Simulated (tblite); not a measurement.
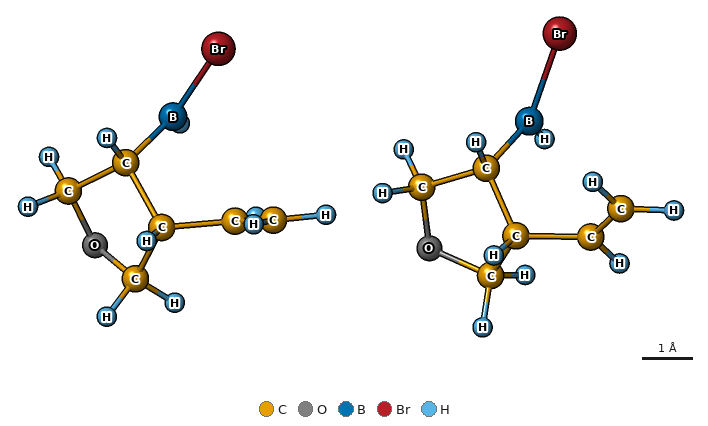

Two geometries of C$_{6}$H$_{10}$BBrO, drawn at one scale. One is the start of a relaxation, the other its converged end. Style: ball-and-stick. Shown at a tilt.

Level of theory: GFN2-xTB geometry optimisation, gas phase (tblite 0.8.0). 

Q: Which of the two is the end point?

A: The left one is the relaxed one. After 119 geometry steps the energy has fallen by 33.1 kJ/mol. The largest move after the best rigid fit is that of an H atom, 1.03 Å. By element the largest moves are H 1.03 Å, O 0.47 Å, Br 0.46 Å, C 0.33 Å, B 0.11 Å. Some distances before and after: B–Br 1.993 → 1.859 Å, C–C 1.524 → 1.565 Å, C–C 1.515 → 1.549 Å, C–C 1.523 → 1.497 Å. Among the angles between lasting bonds that change: C–C–H 119.6° → 115.1°, O–C–C 109.4° → 105.2°, C–C–B 115.1° → 111.0°. Among other motions, torsion angles change about C–C by about 45°, C–O by about 40°, C–C by about 35°. The run took 1.7 s on 1 thread of Arm Neoverse N1, on a shared host.
